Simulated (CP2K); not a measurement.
# GeH2Cl2O (SMILES [OH][GeH]([Cl])[Cl]): PM6

What is the energy change on altering one bond length of GeH2Cl2O at PM6? 

The results are computed with CP2K 2026.2.

3 further runs of the same task are left out: 3 that didn't finish. Runs told in other sessions of the task aren't counted.

### Step 1. Starting point

GeH2Cl2O: 6 atoms, total charge 0, spin state singlet. SMILES: `[OH][GeH]([Cl])[Cl]`. Geometry: relaxed at PBE0-D4/def2-TZVP. This is one conformer, not always the lowest.

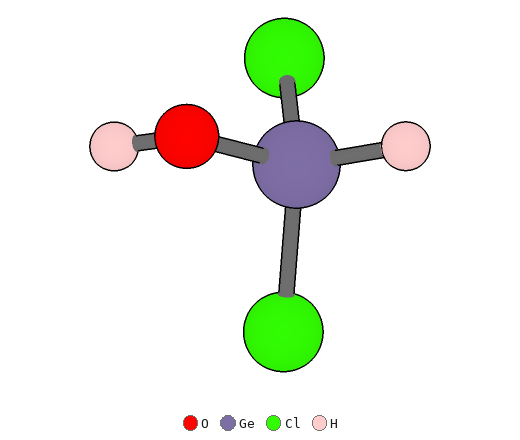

The structure, seen from a chosen angle (oxygen red, germanium purple, chlorine green, hydrogen pink).

### Step 2. The energy at PM6

molecule.xyz

```xyz
6

O     -0.161000     1.291000    -0.614200
Ge    -0.065400    -0.148800     0.378900
Cl     1.948500    -0.862600     0.421700
Cl    -1.252400    -1.700600    -0.487400
H      0.126400     1.152000    -1.521000
H     -0.554000     0.204900     1.775700
```

run.inp

```
&GLOBAL
   PROJECT run
   RUN_TYPE ENERGY
   PRINT_LEVEL MEDIUM
&END GLOBAL
&FORCE_EVAL
   METHOD QS
   &DFT
      CHARGE 0
      MULTIPLICITY 1
      # Quickstep
      &QS
         METHOD PM6
         EPS_DEFAULT 1.0E-10
         &SE
            &COULOMB
               CUTOFF [angstrom] 50
               RC_RANGE [angstrom] 0
            &END COULOMB
            &EXCHANGE
               CUTOFF [angstrom] 50
               RC_RANGE [angstrom] 0
            &END EXCHANGE
         &END SE
      &END QS
      &POISSON
         PERIODIC NONE
         POISSON_SOLVER ANALYTIC
      &END POISSON
      # self-consistent field
      &SCF
         SCF_GUESS ATOMIC
         EPS_SCF 1.0E-06
         MAX_SCF 40
         &OT ON
            MINIMIZER DIIS
            PRECONDITIONER FULL_ALL
         &END OT
         &OUTER_SCF
            EPS_SCF 1.0E-06
            MAX_SCF 8
         &END OUTER_SCF
      &END SCF
      &PRINT
         &MOMENTS
            PERIODIC F
            REFERENCE COM
            MAX_MOMENT 1
         &END MOMENTS
         &MO_CUBES
            NLUMO 5
            NHOMO -1
            WRITE_CUBE F
         &END MO_CUBES
         &HIRSHFELD OFF
         &END HIRSHFELD
      &END PRINT
   &END DFT
   &SUBSYS
      # box in angstrom
      &CELL
         ABC [angstrom] 13.2 13 13.3
         PERIODIC NONE
      &END CELL
      &TOPOLOGY
         COORD_FILE_NAME molecule.xyz
         COORD_FILE_FORMAT XYZ
         &CENTER_COORDINATES
         &END CENTER_COORDINATES
      &END TOPOLOGY
   &END SUBSYS
&END FORCE_EVAL
```

Command:

```
OMP_NUM_THREADS=1 cp2k.psmp -i run.inp -o run.out
```

The program printed:

```text
CP2K| version string:                                       CP2K version 2026.2
[...]
 GLOBAL| Method name                                                        CP2K
[...]
 GLOBAL| Run type                                                         ENERGY
[...]
                             - Atoms:                                          6
[...]
                             - Spherical basis functions:                     28
[...]
 Number of electrons:                                                         26
[...]
     1 OT DIIS     0.15E+00    0.0     0.24114878       -31.0368198504 -3.10E+01
[...]
     6 OT DIIS     0.15E+00    0.0     0.00000019       -33.4629893986 -8.95E-11
  *** SCF run converged in     6 steps ***
  Core-core repulsion energy [eV]:                           1274.94809611635742
  Core Hamiltonian energy [eV]:                             -1488.03207904832243
  Two-electron integral energy [eV]:                        -1394.98053316089522
  Electronic energy [eV]:                                   -2185.52234562877038
  Total energy [eV]:                                         -910.57424951241251
  Atomic reference energy [eV]:                               905.60925782643483
  Heat of formation [kcal/mol]:                              -114.49543733092088
[...]
 SE_DIPOLE| Moment [Debye]          0.50761082      -0.92699654      -0.89801957
 SE_DIPOLE| Derivative [a.u.]       0.00000000       0.00000000       0.00000000
 *** WARNING in qs_scf_post_se.F:140 :: Printing of MO cube files not ***
 *** implemented for Semi-Empirical method.                           ***
 ENERGY| Total FORCE_EVAL ( QS ) energy [hartree]            -33.462989398571850
[...]
```

Wall time 1.6 s (1 thread of Intel Xeon Platinum 8259CL at 2.50GHz (Skylake/Cascade Lake), shared host); peak memory 0.19 GiB.

### Step 3. The distorted shape, same level

molecule.xyz

```xyz
6

O     -1.167923     1.647890    -0.635599
Ge    -1.072323     0.208090     0.357501
Cl     1.948500    -0.862600     0.421700
Cl    -2.259323    -1.343710    -0.508799
H     -0.880523     1.508890    -1.542399
H     -1.560923     0.561790     1.754301
```

run.inp

```
&FORCE_EVAL
  METHOD QUICKSTEP
  &DFT
    &QS
      METHOD PM6
      EPS_DEFAULT 1.0E-10
      &SE
        &COULOMB
          CUTOFF [angstrom] 50
          RC_RANGE [angstrom] 0
        &END COULOMB
        &EXCHANGE
          CUTOFF [angstrom] 50
          RC_RANGE [angstrom] 0
        &END EXCHANGE
      &END SE
    &END QS
    &POISSON
      PERIODIC NONE
      POISSON_SOLVER ANALYTIC
    &END POISSON
    &SCF
      SCF_GUESS ATOMIC
      EPS_SCF 1.0E-06
      MAX_SCF 40
      &OT
        MINIMIZER DIIS
        PRECONDITIONER FULL_ALL
      &END OT
      &OUTER_SCF
        EPS_SCF 1.0E-06
        MAX_SCF 8
      &END OUTER_SCF
    &END SCF
    # extra output
    &PRINT
      &MOMENTS
        PERIODIC F
        REFERENCE COM
        MAX_MOMENT 1
      &END MOMENTS
      &MO_CUBES
        NLUMO 5
        NHOMO -1
        WRITE_CUBE F
      &END MO_CUBES
      &HIRSHFELD OFF
      &END HIRSHFELD
    &END PRINT
  &END DFT
  # structure
  &SUBSYS
    # box in angstrom
    &CELL
      ABC 14.2 13 13.3
      PERIODIC NONE
    &END CELL
    &TOPOLOGY
      COORD_FILE_NAME molecule.xyz
      COORD_FILE_FORMAT XYZ
      &CENTER_COORDINATES
      &END CENTER_COORDINATES
    &END TOPOLOGY
  &END SUBSYS
&END FORCE_EVAL

&GLOBAL
  PROJECT_NAME run
  RUN_TYPE ENERGY
  PRINT_LEVEL MEDIUM
&END GLOBAL
```

Command:

```
OMP_NUM_THREADS=1 cp2k.psmp -i run.inp -o run.out
```

The program printed:

```text
CP2K| version string:                                       CP2K version 2026.2
[...]
 GLOBAL| Method name                                                        CP2K
[...]
 GLOBAL| Run type                                                         ENERGY
[...]
                             - Atoms:                                          6
[...]
                             - Spherical basis functions:                     28
[...]
 Number of electrons:                                                         26
[...]
     1 OT DIIS     0.15E+00    0.0     0.24291988       -31.0886477643 -3.11E+01
[...]
     4 OT DIIS     0.15E+00    0.0     0.00000099       -33.3623881775 -7.48E-10
  *** SCF run converged in     4 steps ***
  Core-core repulsion energy [eV]:                           1148.04658370660081
  Core Hamiltonian energy [eV]:                             -1489.81004210410219
  Two-electron integral energy [eV]:                        -1132.14658534601813
  Electronic energy [eV]:                                   -2055.88333477711149
  Total energy [eV]:                                         -907.83675107051033
  Atomic reference energy [eV]:                               905.60925782643483
  Heat of formation [kcal/mol]:                               -51.36721857005050
[...]
 SE_DIPOLE| Moment [Debye]          7.34266818      -3.11575247      -0.36510819
 SE_DIPOLE| Derivative [a.u.]       0.00000000       0.00000000       0.00000000
 *** WARNING in qs_scf_post_se.F:140 :: Printing of MO cube files not ***
 *** implemented for Semi-Empirical method.                           ***
 ENERGY| Total FORCE_EVAL ( QS ) energy [hartree]            -33.362388177541241
[...]
```

Run time: 1.6 s. Hardware: 1 thread of Intel Xeon Platinum 8259CL at 2.50GHz (Skylake/Cascade Lake), shared host; peak memory 0.19 GiB.

### Step 4. What came out

At PM6:

| quantity | value |
| --- | --- |
| first shape: total energy | -33.46299 Eh |
| first shape: dipole moment | 1.39 D |
| first shape: heat of formation | -114.5 kcal/mol |
| distorted shape: total energy | -33.36239 Eh |
| distorted shape: dipole moment | 7.98 D |
| distorted shape: heat of formation | -51.4 kcal/mol |
| energy change with the Ge2–Cl3 bond stretched from 2.137 to 3.206 Å | 2.737 eV |

What this shows: With the Ge2–Cl3 bond stretched from 2.137 to 3.206 Å the energy rises by 2.74 eV (264 kJ/mol). The first shape isn't relaxed at this level, so the change isn't measured from a minimum. A restricted reference can't describe the breaking bond well at this length.
